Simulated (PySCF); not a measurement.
## Electronic structure of WCl (sextet) in real space

```
atom   x (Å)   y (Å)    z (Å)
   W  0.0000  0.0000  -0.3647
  Cl  0.0000  0.0000   1.9183
```

Core potentials replace the inner electrons of W.

The calculation used PySCF 2.14.0, PBE0/def2-TZVPPD, non-relativistic Hamiltonian with scalar-relativistic core potentials where named, at a bond length of 2.283 Å.

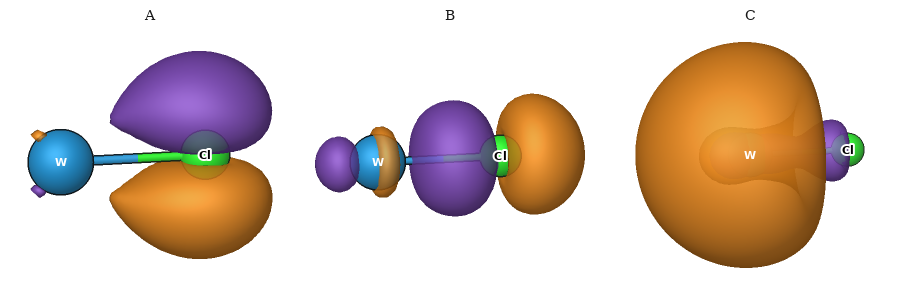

Figure 1. Three frontier β-spin orbitals, each drawn at the value that holds 80 % of its norm (orange and purple are the two phases), in no order; of a degenerate pair one member is drawn.

### Label each orbital by symmetry, say whether it is occupied, and order them by energy.

Orbital B: σ, occupied in this spin, −10.16 eV; mainly on Cl (85 %).
Orbital A: π, occupied in this spin, −8.93 eV; mainly on Cl (95 %).
Orbital C: σ, empty in this spin, −2.23 eV; almost wholly on W.

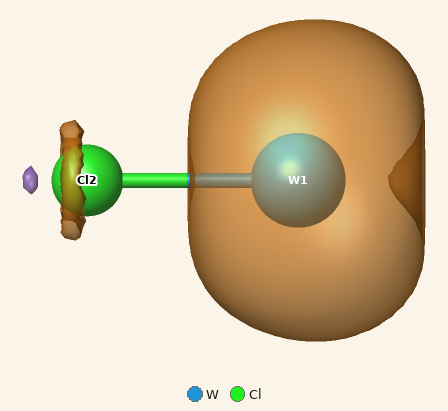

Figure 2. Isosurfaces of the spin density (α minus β) at +0.05 (orange) and −0.05 e/Å³ (purple), seen from one side.

### Where is the unpaired spin?

The unpaired spin (5 electrons) lies mostly on W1 (about 4.9) and Cl2 (about 0.1), in electrons by Hirshfeld's partition.

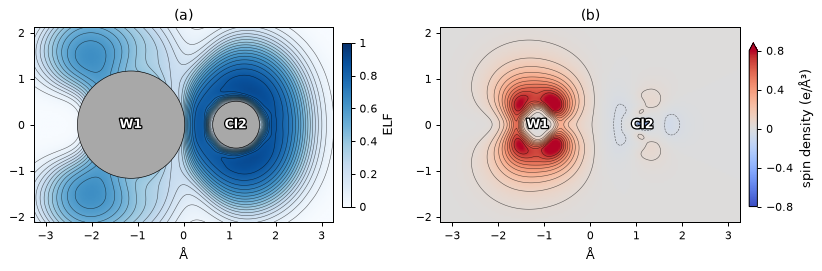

Figure 3. (a) ELF; (b) spin density on a plane that holds the molecular axis. Grey discs cover the atomic cores in the ELF map.

### What does the map show?

- Atoms in the plane: W and Cl.
- W–Cl (2.28 Å): the ELF peaks at about 0.85 in the valence shell of Cl, 0.8 Å from its nucleus, and is about 0.40 at the midpoint.
